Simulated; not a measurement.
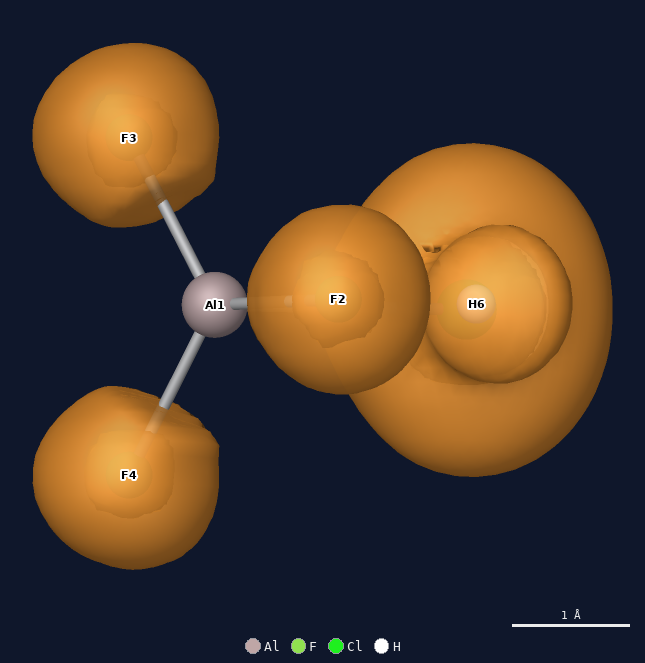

AlClF3H. Isosurface of the electron localisation function at 0.75 (orange), seen across its widest extent. Core shells and regions of very low density are left out.

Computed with an electronic-structure code, RKS PBE/def2-SVP.

```yaml
atoms:
  - { symbol: Al, position_ang: [0.0102, -0.1082, 0.0586] }
  - { symbol: F, position_ang: [0.0143, 0.1949, 1.7499] }
  - { symbol: F, position_ang: [1.4456, 0.1440, -0.7451] }
  - { symbol: F, position_ang: [-1.4485, 0.0665, -0.7237] }
  - { symbol: Cl, position_ang: [0.0781, -2.4257, 0.8849] }
  - { symbol: H, position_ang: [0.0592, -1.4723, 1.8456] }
```

Question: Where are the electrons localised?

Answer: The surface consists of three regions wrapped around F (the valence shell of each) and one joined region spread over several atoms (Cl, H), in which their bonds and any lone pairs are merged.

Values along some short contacts:
Al–F (1.66 Å): the ELF peaks at about 0.85 in the valence shell of F, 0.5 Å from its nucleus, and is about 0.25 at the midpoint. Al–Cl (2.46 Å): the ELF peaks at about 0.85 in the valence shell of Cl, 0.8 Å from its nucleus, and is about 0.70 at the midpoint.

The PBE/def2-SVP relaxation behind this (6 atoms in its input) took 15 s of wall time on 2 threads of Arm Neoverse V1, with a peak memory of 0.15 GiB. Launch command: `dft run input.yaml --threads 2 --pin off --max-ram 3072MiB --backend cpu --events-out ev --progress --plain --runs-dir out`. The host was shared with other jobs. The program was a development build.
